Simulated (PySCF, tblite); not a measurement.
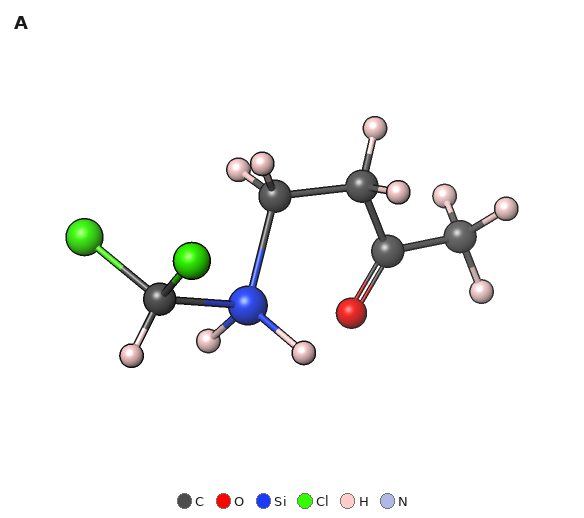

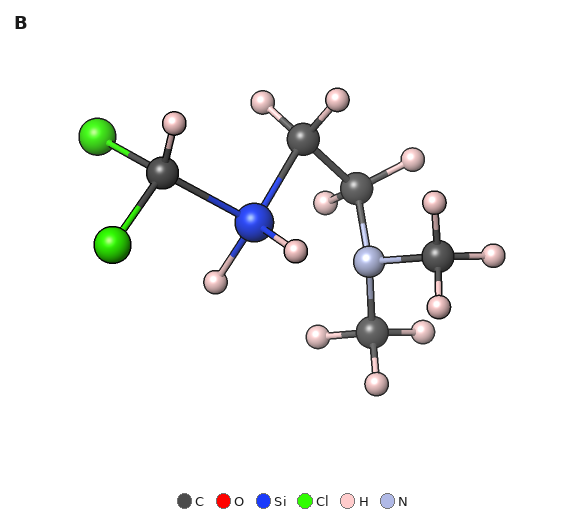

Two related species, optimised with GFN2-xTB; properties computed with PySCF 2.14.0. Both: charge 0, singlet.

What are A and B?

Answer. A is C5H10Cl2OSi (CC(=O)CC[SiH2]C(Cl)Cl), B is C5H13Cl2NSi (CN(C)CC[SiH2]C(Cl)Cl).

Compare them. With PBE0/pcSseg-1: dipole moment (D), HOMO–LUMO gap (eV), HOMO energy (Kohn–Sham orbital) (eV), shielding of Si (ppm), Hirshfeld charge of Si (e), IAO charge of Si (e). With GFN2-xTB: mean Si–C length (Å), mean Si–H length (Å).

| quantity | A | B |
| --- | --- | --- |
| dipole moment (D) | 5.48 | 5.67 |
| HOMO–LUMO gap (eV) | 6.00 | 7.63 |
| HOMO energy (Kohn–Sham orbital) (eV) | −7.26 | −7.03 |
| shielding of Si (ppm) | 398.2 | 413.4 |
| Hirshfeld charge of Si (e) | 0.28 | 0.27 |
| IAO charge of Si (e) | 0.79 | 0.77 |
| mean Si–C length (Å) | 1.929 | 1.926 |
| mean Si–H length (Å) | 1.461 | 1.462 |

Each is one conformer, and GFN2-xTB frequency runs at these geometries show minima.

The geometry is semi-empirical. Around Si such bond lengths and angles can be off by a tenth of an ångström or more and by several degrees, and values that hang on the shape move with them.

Wall times with 19 to 22 atoms in the input: PBE0/pcSseg-1 NMR shielding in PySCF (2 runs), 1.7 to 1.8 min each. They ran on one thread of Arm Neoverse N1. The times give a sense of scale. The hosts were shared, so the times are rough.
